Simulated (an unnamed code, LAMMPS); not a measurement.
# Amorphous 86SiO2-14P2O5 (mol %) (100 atoms): geometry optimisation, part 4 of 4

How does amorphous 86SiO2-14P2O5 (mol %) (100 atoms) relax, and what do bonds, charges and levels look like afterwards?

unnamed code; Kohn-Sham DFT, PBE, PAW (set soft_2), plane waves.

The cell: 24 Si, 8 P and 68 O. The quench rate of 50 K/ps far exceeds what a furnace or splat quench reaches. The starting topology of bonds comes from the classical model. Sampling is at Γ alone, for a cell whose shortest periodic width is 11 Å.

So far. Step 4 (Cell and atoms relaxed): The relaxation changed the energy by -58.2 meV/atom, and atoms moved by 0.30 Å r.m.s., 0.86 Å at most.

### Step 7. Functional HSE06

HSE06 mixes in a quarter of exact exchange at short range, which counters self-interaction, at a higher cost.

This step: Kohn-Sham DFT, HSE06, PAW (set soft_2), plane waves (unnamed code).

Contents of input.yaml:

```yaml
crystal:
  lattice:
    - [11.20198, 0.03087, -0.11257]
    - [0.03087, 11.1476, -0.02202]
    - [-0.11257, -0.02202, 11.25805]
  atoms:
    [... the 100 atom lines of step 6 ...]
kpoints:
  mp_grid: { grid: [1, 1, 1] }
hamiltonian:
  xc: hse06
scf:
  occupations: { method: fermi_dirac, width: 0.025 }
output:
  forces: true
  stress: true
  populations: true
  dos:
    method: { smearing: { sigma: 0.08 } }
    de: 0.05
    projected: { site_lists: { O: [O], P: [P], Si: [Si] } }
  eigenvalues: true
```

On the command line:

```bash
$ dft run input.yaml --threads 4 --pin off --max-ram 8192MiB --backend cpu --events-out ev --progress --plain --runs-dir out
```

Numbers of over 12 decimals in the logs are rounded to 6 here.

What it wrote:

```text
Warning: output.stress: scf.convergence.dr2_threshold = 1e-7 eV (the SCF's general default) is looser than the 1.6e-9 eV advised for a printed stress (1e-10 eV for each atom of the cell: 100, of which 16 are counted). What an SCF threshold leaves in a stress goes as its square root, and in the free energy as the threshold itself, and one threshold admits the most on a small cell: [...]
Warning: output.stress: scf.exx.energy_threshold = 1e-6 eV is looser than the 1.6e-7 eV advised for a stress under a hybrid functional (1e-8 eV for each atom of the cell: 100, of which 16 are counted). Every SCF of the exchange loop can meet its threshold on dr2 while the loop round them stops early: [...]
exact exchange: scf.exx.singularity resolves to wigner_seitz, which cuts the screened interaction at the faces of the exchange supercell's Wigner-Seitz cell, so that each pair interacts once, at the shortest of its separations (the periodic images that this leaves out come, [...]
[...]
Crystal: 100 atoms, lattice volume = 1405.694 Å³
Basis set: ecut = 420 eV, 27507 PW (Γ), exchange–correlation on 150×150×160 points (8 copies of the dense FFT grid, shifted against one another)
Bands: 372, of which v1, the nominal top of the filled ones, is band 272 counted from 1 (271 counted from 0)
Symmetry: 1 space group operations
[...]
k-points: 1
[...]
SCF iter   1: F=—  HF=-59973.672802 eV  |F-HF|=—  |Δ(HF+E_count)|=         —  Δρ=2.63e-3  dr2=1.37e-1  ethr=1.77e-3  ⟨swp⟩=15.0  Hψ=2223  notcnv=0
[...]
SCF iter   4: F=-59973.667860 eV  HF=-59973.668209 eV  |F-HF|=3.49e-4  |Δ(HF+E_count)|=   2.28e-3  Δρ=3.95e-4  dr2=1.45e-3  ethr=9.09e-7  ⟨swp⟩=6.0  Hψ=818  notcnv=0  defer=2
SCF 1 stopped early in 4 iterations: F = -59973.667860 eV  dr2 = 1.45e-3
[...]
Exchange kernel: α = 0.2500, screened, ω = 0.2079 Å⁻¹, Wigner–Seitz truncation, v(0) = 955.2568 eV·Å³, q-mesh 1×1×1, nearest image of the exchange supercell L = 11.15 Å, pair-density grid 54×54×54, without the augmentation charges, whose exchange is taken in its separable form (sized by the pseudopotential files, [...]
Frozen-core exchange: fock
SCF iter   1: F=—  HF=-59982.540927 eV  |F-HF|=—  |Δ(HF+E_count)|=         —  Δρ=7.13e-3  dr2=6.10e-1  ethr=2.66e-6  ⟨swp⟩=13.0  Hψ=1981  notcnv=0
[...]
SCF iter   6: F=—  HF=-59982.500341 eV  |F-HF|=—  |Δ(HF+E_count)|=   4.91e-4  Δρ=1.72e-4  dr2=4.47e-4  ethr=2.86e-7  ⟨swp⟩=5.0  Hψ=815  notcnv=0
SCF iter   7: F=-59982.500214 eV  HF=-59982.500226 eV  |F-HF|=1.26e-5  |Δ(HF+E_count)|=   1.14e-4  Δρ=3.53e-5  dr2=1.87e-5  ethr=7.15e-8  ⟨swp⟩=4.0  Hψ=686  notcnv=0
SCF 2 stopped early in 7 iterations: F = -59982.500214 eV  dr2 = 1.87e-5
  Residual-converged pass: ⟨swp⟩=4.0  Hψ=1121  notcnv=0  max |occ|·‖R‖ = 5.3e-6 eV (tolerance 6.7e-6 eV)  dr2=1.80e-5  dr2_onsite=7.64e-7  max |Δocc| = 0.0e0
[...]
hybrid outer 1: dexx = +2.055e-1 eV, tail = 2.23e-4 eV
[...]
Frozen-core exchange: fock
SCF iter   1: F=—  HF=-59982.497558 eV  |F-HF|=—  |Δ(HF+E_count)|=         —  Δρ=3.40e-5  dr2=1.08e-5  ethr=2.05e-7  ⟨swp⟩=17.0  Hψ=1232  notcnv=0
[...]
SCF iter   5: F=-59982.497560 eV  HF=-59982.497560 eV  |F-HF|=1.53e-9  |Δ(HF+E_count)|=   1.99e-9  Δρ=5.45e-7  dr2=4.43e-9  ethr=2.73e-12  ⟨swp⟩=6.0  Hψ=919  notcnv=0  defer=13
SCF 3 converged in 5 iterations: F = -59982.497560 eV  dr2 = 4.43e-9
[...]
hybrid outer 2: dexx = +3.267e-6 eV, tail = 4.15e-8 eV, Δε = 8.81e-4 eV (about 1.24e-5 eV left of the loop's levels), ΔF = 9.84e-3 eV/Å (tail 6.64e-4)
hybrid SCF converged: 2 outer / 12 inner (+4 warm-up), last move |dexx| = 3.27e-6 eV, tail = 4.15e-8 eV
Stability not checked: this state was not tested for a lower state beside it, because the functional holds exact exchange (a hybrid, or Hartree-Fock), whose exchange loop this test does not read (fock_operator; see scf.lower_state_search)
Free energy (F): -59982.497560 eV
Frozen-core exchange: fock
[...]
Internal energy: -59982.497560 eV  (E = F + TS)
E sigma→0 (E₀):  -59982.497560 eV
Fermi energy:    4.613234 eV
[...]
Σ components = -59982.497560   (vs F -59982.497560, Δ=-7.28e-12)
--- Forces (eV/Å), atoms counted from 1 ---
  atom   1  Si     0.01169200    -0.03279407     0.03120841
  atom   2  Si     0.00278381     0.00291129    -0.01177374
  atom   3  Si     0.05005414     0.07539029    -0.00587447
  atom   4  Si    -0.04582119    -0.00200120    -0.00850386
[...]
atom 100  O     -0.12257070     0.02881685    -0.06913177
  max |Σ_I F_I| component: 3.38e-4 eV/Å
--- Stress (GPa, compression-positive) ---
       -5.202485       0.086709      -0.000704
        0.086712      -5.166807      -0.023572
       -0.000701      -0.023571      -5.479640
  P = ⅓ Tr σ = -5.2830 GPa (-52.830 kbar)
--- Band table (eV) ---
[...]
--- Löwdin populations: 100 sites ---
  site symbol       q [e]
     0     Si      2.1280
     1     Si      2.1443
     2     Si      2.1322
[...]
99      O      6.8116
  spilling = 0.015289 (of n_electrons = 544.000000)
```

Wall time 5.9 min (4 threads of Arm Neoverse V1, shared host); peak memory 4.3 GiB; 23 min of CPU time.

The program notes that the exchange threshold is loose for the stress and the SCF threshold is loose for the stress.

Geometry and reference: those of the single point at the relaxed geometry.

Forces differ from those of the single point at the relaxed geometry by 252 meV/Å r.m.s.; the pressure by -5.3 GPa and the gap by +1.8 eV. It took 5.9 min and 16 cycles; the reference's time can't be set against it, since the two runs asked for unlike analyses.

The run gave:

| Quantity | Value |
| --- | --- |
| free energy | -59982.4976 eV |
| free energy per atom | -599.8250 eV/atom |
| SCF cycles | 16 |
| pressure | -5.283 GPa |
| r.m.s. force component | 0.2518 eV/Å |
| longest force | 1.114 eV/Å |
| Fermi energy | 4.613 eV |
| gap (highest filled to lowest empty level) | 5.709 eV |
| spilling of the projection | 0.01529 |

Length of the force by element and coordination:

| element | coordination | atoms | mean length of the force (eV/Å) | spread | least | most |
| --- | --- | --- | --- | --- | --- | --- |
| O | all | 68 | 0.460 | 0.257 | 0.0097 | 1.11 |
| O | 1 | 7 | 1.06 | 0.0599 | 0.964 | 1.11 |
| O | 2 | 61 | 0.390 | 0.163 | 0.0097 | 0.741 |
| P | all | 8 | 0.0859 | 0.0224 | 0.0471 | 0.111 |
| Si | all | 24 | 0.0644 | 0.0211 | 0.0124 | 0.106 |
| Si | 4 | 23 | 0.0638 | 0.0214 | 0.0124 | 0.106 |
| Si | 5 | 1 | 0.0778 | 0 | 0.0778 | 0.0778 |

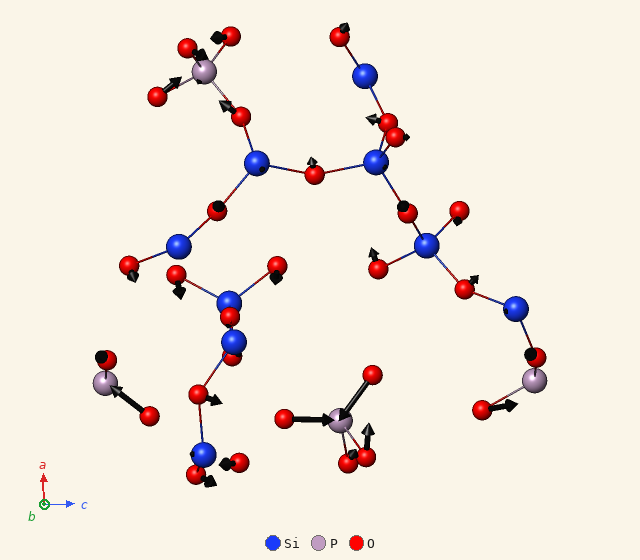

Forces as arrows; the longest in the cell is 1.11 eV/Å. Drawn is a slice 4 Å thick, seen along the normal of the ac plane. Bonds to atoms that aren't drawn are left out.

Löwdin charges by element and coordination (they lack the spilled electrons, 0.083 e an atom on average):

| element | coordination | atoms | mean charge (e) | spread | least | most |
| --- | --- | --- | --- | --- | --- | --- |
| O | all | 68 | -0.803 | 0.0238 | -0.885 | -0.739 |
| O | 1 | 7 | -0.835 | 0.0267 | -0.885 | -0.806 |
| O | 2 | 61 | -0.799 | 0.0204 | -0.831 | -0.739 |
| P | all | 8 | 2.27 | 0.0496 | 2.18 | 2.36 |
| Si | all | 24 | 1.87 | 0.0168 | 1.80 | 1.89 |
| Si | 4 | 23 | 1.87 | 0.0113 | 1.85 | 1.89 |
| Si | 5 | 1 | 1.80 | 0 | 1.80 | 1.80 |

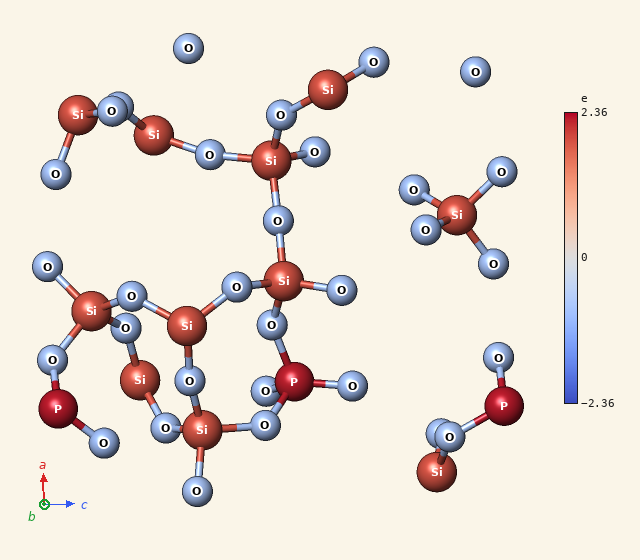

Atoms coloured by Löwdin charge. Drawn is a slice 4 Å thick, seen along the normal of the ac plane. Bonds to atoms that aren't drawn are left out.

States in the cell by windows of 1 eV, zero at the Fermi level; the larger projections on atomic orbitals stand beside the total:

| from (eV) | to (eV) | total | O p | Si p |
| --- | --- | --- | --- | --- |
| -18 | -16 | 0.0 | 0.0 | 0.0 |
| -16 | -15 | 3.2 | 2.0 | 0.1 |
| -15 | -14 | 12.3 | 7.9 | 0.4 |
| -14 | -13 | 13.0 | 8.7 | 0.5 |
| -13 | -12 | 18.1 | 12.5 | 1.3 |
| -12 | -11 | 21.5 | 15.6 | 2.2 |
| -11 | -10 | 32.7 | 24.8 | 5.3 |
| -10 | -9 | 26.6 | 20.9 | 3.9 |
| -9 | -8 | 27.9 | 23.1 | 1.4 |
| -8 | -7 | 56.8 | 49.8 | 2.7 |
| -7 | -6 | 77.3 | 71.4 | 2.1 |
| -6 | -5 | 65.5 | 62.2 | 0.9 |
| -5 | -4 | 38.8 | 37.1 | 0.2 |
| -4 | -3 | 12.1 | 11.4 | 0.0 |
| -3 | -2 | 2.0 | 1.9 | 0.0 |
| -2 | 2 | 0.0 | 0.0 | 0.0 |
| 2 | 3 | 2.0 | 0.1 | 0.0 |
| 3 | 4 | 0.0 | 0.0 | 0.0 |
| 4 | 5 | 13.0 | 1.1 | 2.9 |

Between -26 and -18 eV lie 125 more states.

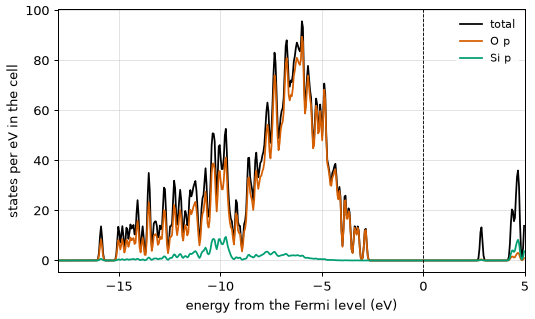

Total and projected density of states, with the broadening of the input.

The levels nearest the highest filled one (over half full), pooled over k-points and spins:

| level less the highest filled one (eV) | occupation |
| --- | --- |
| -1.00 | 2 |
| -0.854 | 2 |
| -0.769 | 2 |
| -0.518 | 2 |
| -0.357 | 2 |
| 0 | 2 |
| 5.71 | 0 |
| 7.20 | 0 |
| 7.28 | 0 |
| 7.42 | 0 |
| 7.47 | 0 |
| 7.55 | 0 |

### Step 8. Functional r2SCAN (500 eV)

The meta-GGA r2SCAN uses the kinetic energy density as well as the density and its gradient. Besides, the cutoff goes from 420 to 500 eV.

This step: Kohn-Sham DFT, r2SCAN, PAW (set soft_2), plane waves (unnamed code).

input.yaml, as its differences from that of step 7:

```diff
@@ -10,3 +10,3 @@
 hamiltonian:
-  xc: hse06
+  xc: r2scan
 scf:
```

What it wrote:

```text
[...]
Crystal: 100 atoms, lattice volume = 1405.694 Å³
Basis set: ecut = 500 eV, 35719 PW (Γ), exchange–correlation on 360×360×360 points (64 copies of the dense FFT grid, shifted against one another)
Bands: 372, of which v1, the nominal top of the filled ones, is band 272 counted from 1 (271 counted from 0)
Symmetry: 1 space group operations
[...]
k-points: 1
[...]
SCF iter   1: F=—  HF=-60168.212531 eV  |F-HF|=—  |Δ(HF+E_count)|=         —  Δρ=7.98e-3  dr2=1.01e0  dr2_τ=8.82e0  ethr=1.77e-3  ⟨swp⟩=7.0  Hψ=1952  notcnv=0  defer=62
[...]
SCF iter   9: F=—  HF=-60170.618697 eV  |F-HF|=—  |Δ(HF+E_count)|=   1.10e-6  Δρ=3.72e-6  dr2=1.87e-7  dr2_τ=2.16e-8  ethr=2.40e-10  ⟨swp⟩=2.0  Hψ=546  notcnv=0  defer=93
SCF iter  10: F=-60170.618697 eV  HF=-60170.618697 eV  |F-HF|=3.46e-8  |Δ(HF+E_count)|=   1.64e-7  Δρ=1.59e-6  dr2=3.46e-8  dr2_τ=4.55e-9  ethr=1.84e-11  ⟨swp⟩=20.0  Hψ=2442  notcnv=0
SCF 1 converged in 10 iterations: F = -60170.618697 eV  dr2 = 3.46e-8
[...]
SCF converged after 10 iterations
Free energy (F): -60170.618697 eV
[...]
Internal energy: -60170.618697 eV  (E = F + TS)
E sigma→0 (E₀):  -60170.618697 eV
Fermi energy:    4.895236 eV
[...]
Σ components = -60170.618697   (vs F -60170.618697, Δ=0.00e0)
--- Forces (eV/Å), atoms counted from 1 ---
  atom   1  Si     0.02939207    -0.02710010     0.03035743
  atom   2  Si     0.02107797     0.00757694    -0.02092063
  atom   3  Si     0.04613072     0.08313636     0.00227149
  atom   4  Si    -0.04462074    -0.02186958    -0.03206034
[...]
atom 100  O     -0.09900752     0.01774003    -0.05203270
  max |Σ_I F_I| component: 8.24e-5 eV/Å
--- Stress (GPa, compression-positive) ---
       -4.977425       0.047854      -0.014787
        0.047854      -4.967602      -0.017923
       -0.014789      -0.017922      -5.206799
  P = ⅓ Tr σ = -5.0506 GPa (-50.506 kbar)
--- Band table (eV) ---
[...]
--- Löwdin populations: 100 sites ---
  site symbol       q [e]
     0     Si      2.1239
     1     Si      2.1391
     2     Si      2.1287
[...]
99      O      6.8151
  spilling = 0.015058 (of n_electrons = 544.000000)
```

Wall time 68 s (4 threads); peak memory 4.1 GiB.

Geometry and reference: those of the single point at the relaxed geometry.

Forces differ from those of the single point at the relaxed geometry by 190 meV/Å r.m.s.; the pressure by -5.0 GPa and the gap by +0.66 eV. It took 68 s and 10 cycles; the reference's time can't be set against it, since the two runs asked for unlike analyses.

### Step 9. Functional PBEsol

PBEsol restores the gradient expansion of exchange for slowly varying densities and usually gives shorter bonds in solids than PBE.

This step: Kohn-Sham DFT, PBEsol, PAW (set soft_2), plane waves (unnamed code).

input.yaml, as its differences from that of step 8:

```diff
@@ -10,3 +10,3 @@
 hamiltonian:
-  xc: r2scan
+  xc: pbesol
 scf:
```

What it wrote:

```text
[...]
Crystal: 100 atoms, lattice volume = 1405.694 Å³
Basis set: ecut = 420 eV, 27507 PW (Γ), exchange–correlation on 150×150×160 points (8 copies of the dense FFT grid, shifted against one another)
Bands: 372, of which v1, the nominal top of the filled ones, is band 272 counted from 1 (271 counted from 0)
Symmetry: 1 space group operations
[...]
k-points: 1
[...]
SCF iter   1: F=—  HF=-59059.111560 eV  |F-HF|=—  |Δ(HF+E_count)|=         —  Δρ=1.13e-2  dr2=1.41e0  ethr=1.77e-3  ⟨swp⟩=8.0  Hψ=1957  notcnv=0  defer=67
[...]
SCF iter   9: F=—  HF=-59058.705675 eV  |F-HF|=—  |Δ(HF+E_count)|=   9.63e-7  Δρ=5.61e-6  dr2=3.69e-7  ethr=1.54e-10  ⟨swp⟩=3.0  Hψ=562  notcnv=0  defer=93
SCF iter  10: F=-59058.705675 eV  HF=-59058.705675 eV  |F-HF|=2.08e-8  |Δ(HF+E_count)|=   2.17e-8  Δρ=1.19e-6  dr2=2.08e-8  ethr=1.84e-11  ⟨swp⟩=16.0  Hψ=2775  notcnv=0
SCF 1 converged in 10 iterations: F = -59058.705675 eV  dr2 = 2.08e-8
[...]
SCF converged after 10 iterations
Free energy (F): -59058.705675 eV
[...]
Internal energy: -59058.705675 eV  (E = F + TS)
E sigma→0 (E₀):  -59058.705675 eV
Fermi energy:    4.869508 eV
[...]
Σ components = -59058.705675   (vs F -59058.705675, Δ=0.00e0)
--- Forces (eV/Å), atoms counted from 1 ---
  atom   1  Si    -0.00589926     0.00473327     0.01580963
  atom   2  Si    -0.03702893    -0.01394882     0.02558540
  atom   3  Si    -0.01201079     0.01051759    -0.01799812
  atom   4  Si    -0.02259387     0.00138648    -0.02567352
[...]
atom 100  O     -0.05352187    -0.00290511    -0.01448479
  max |Σ_I F_I| component: 3.76e-5 eV/Å
--- Stress (GPa, compression-positive) ---
       -2.557179       0.031347      -0.019627
        0.031348      -2.587946      -0.013746
       -0.019626      -0.013745      -2.691993
  P = ⅓ Tr σ = -2.6124 GPa (-26.124 kbar)
--- Band table (eV) ---
[...]
--- Löwdin populations: 100 sites ---
  site symbol       q [e]
     0     Si      2.2166
     1     Si      2.2341
     2     Si      2.2213
[...]
99      O      6.7658
  spilling = 0.015325 (of n_electrons = 544.000000)
```

Run time: 26 s. Hardware: 4 threads; peak memory 1.7 GiB.

Geometry and reference: those of the single point at the relaxed geometry.

Forces differ from those of the single point at the relaxed geometry by 67 meV/Å r.m.s.; the pressure by -2.6 GPa and the gap by -0.033 eV.

### Step 10. All settings compared

Each row is set against the single point at the relaxed geometry (Kohn-Sham DFT, PBE, PAW (set soft_2), plane waves; r.m.s. force component 0.00361 eV/Å). Times are for 4 threads of Arm Neoverse V1, shared host. The reference's time includes grids, which some other runs skip.

| run | Δ force, r.m.s. (meV/Å) | Δ pressure (GPa) | Δ gap (eV) | cycles | time | host memory (GiB) |
| --- | --- | --- | --- | --- | --- | --- |
| reference | - | - | - | 9 | 26 s | 1.7 |
| functional HSE06 | 252 | -5.27 | 1.77 | 16 | 5.9 min | 4.3 |
| functional r2SCAN (500 eV) | 190 | -5.04 | 0.660 | 10 | 68 s | 4.1 |
| functional PBEsol | 66.7 | -2.60 | -0.0325 | 10 | 26 s | 1.7 |

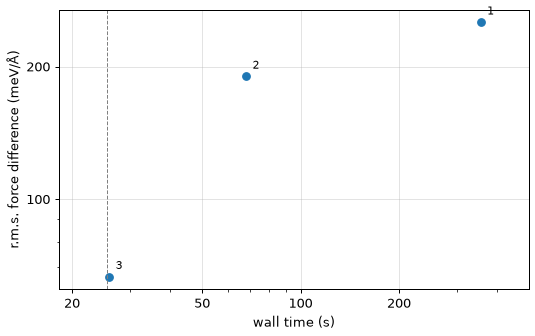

Force difference from the reference against wall time; the dashed line marks the reference's time. Points: 1 functional HSE06; 2 functional r2SCAN (500 eV); 3 functional PBEsol.

### Step 11. Results

```
energy change in the relaxation                  : -58.21 meV/atom
r.m.s. displacement                              : 0.305 Å
largest displacement                             : 0.865 Å
free energy per atom                             : -599.7358 eV/atom
pressure                                         : -0.01036 GPa
r.m.s. force component                           : 0.00361 eV/Å
gap (highest filled to lowest empty level) : 3.937 eV
wall time of the 6 DFT runs                      : 14 min
```

In words: Relaxation lowers the energy by 58.2 meV/atom and moves atoms by 0.30 Å r.m.s.; the r.m.s. force component goes from 0.99 to 0.0036 eV/Å. Displacements are taken in the final cell, so they leave out its strain. By the final cutoffs no bond was broken or made. The cell shrank by 5.1 % in volume. From the first step to the last the energy fell by 5.821 eV, across changes of basis, and the largest move was 0.86 Å (O94). The O-P bonds change most in mean length: from 1.530 Å (spread 0.026) to 1.555 Å (spread 0.056). With the cutoffs above, 90 % of O atoms have 2, all P atoms have 4 and 96 % of Si atoms have 4 bonded neighbours. 90 % of the oxygens bridge two formers (Si and P) and 10 % are non-bridging. The highest filled and lowest empty levels differ by 3.94 eV (at Γ alone); a semilocal functional tends to put such gaps too low. In a disordered cell it changes from sample to sample, and tail or defect levels can set it.

Among the changes of functional, dispersion, potentials or spin set against this reference, functional HSE06 moves the forces most, by 252 meV/Å r.m.s. The gap changes by +1.77 eV with HSE06.

Caveats: The starting topology of bonds comes from the classical model; DFT moved the atoms only locally, and no bond changed.

[Logs are printed without paths, hosts, clocks, repeated set-up lines and the standing remarks that a program may print on its own settings, such as how far it seeks lower states.]

[Hosts, paths, dates, database ids (printed as entryN), source tags and the programs' standing remarks are cut or masked in the printed files.]
